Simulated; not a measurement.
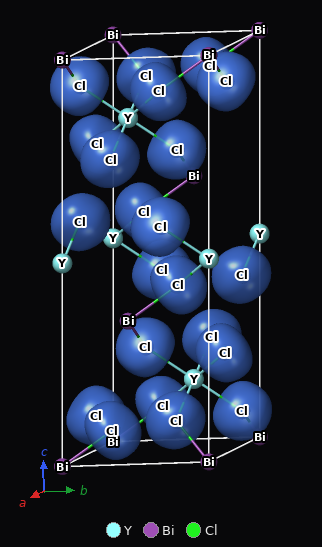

Figure 1: YBiCl$_{6}$. Isosurface of the ELF at 0.65 (blue), seen slightly off an axis. Only the valence region is drawn (cores and ρ < 0.01 e/Å³ removed). Sticks mark near contacts.

Space group R-3 (the run itself found P-1); a cell that goes back to a database of computed crystals (as listed there, or changed since), not necessarily the ambient phase; started from the TiCuF6-2 prototype, which need not be the ambient phase.

These are results of DFT, PBEsol, plane waves, PAW, not measurements.

Core electrons are frozen (PAW), and the valence fields are smoothed inside the atomic spheres.

What do the ELF domains correspond to?

At this value the surface marks out 18 regions wrapped around Cl (the valence shell of each), counted in one cell of 24 atoms. Any copies at cell faces, edges or corners count once. Profiles from the grid: Y–Cl (2.63 Å): the ELF peaks at about 0.85 in the valence shell of Cl, 0.8 Å from its nucleus, and is about 0.25 at the midpoint; a largely ionic contact. Bi–Cl (2.71 Å): the ELF peaks at about 0.85 in the valence shell of Cl, 0.7 Å from its nucleus, and drops to about 0.25 between the two atoms.

Time and hardware: the PBEsol relaxation behind this (8 atoms in its input) took 27 s (wall time) on 4 threads of Arm Neoverse V2, with a peak memory of 0.78 GiB. The command was `dft run input.yaml --threads 4 --pin off --max-ram 4608MiB --backend cpu --events-out ev --progress --plain --runs-dir out`. The host was shared, so the time is rough. The program was a development build.
